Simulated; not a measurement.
# Electron bands of HfSi₂N₄ monolayer

HfSi₂N₄ monolayer; a = 3.020 Å in the plane. The bands below were taken from a PBE calculation with spin–orbit coupling by the program (a plane-wave cutoff of 420 eV and 12 × 12 × 1 k-points). Zero is the top of the valence band.

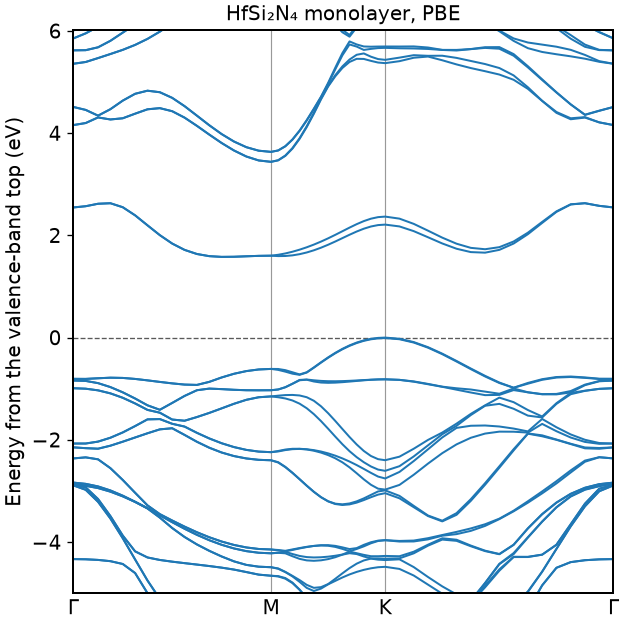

On the lines shown, the highest filled state is at K, the lowest empty one between M and Γ (about 25 % of the way from M). The gap between them is 1.58 eV and indirect; the smallest vertical gap is 2.15 eV, between K and Γ (about 19 % of the way from K). Gaps from PBE tend to fall short of measured ones, often by a third or more.

```
point  highest filled (eV)  lowest empty (eV)  difference (eV)
    Γ                −0.81               2.55             3.35
    M                −0.61               1.60             2.22
    K                 0.00               2.21             2.21
```

The run (SCF and bands, PBE, spin-orbit, HfSi2N4, 7 atoms, k-mesh 12×12×1, cutoff 420 eV) took 4.5 min on 2 threads of Arm Neoverse N1, shared host.
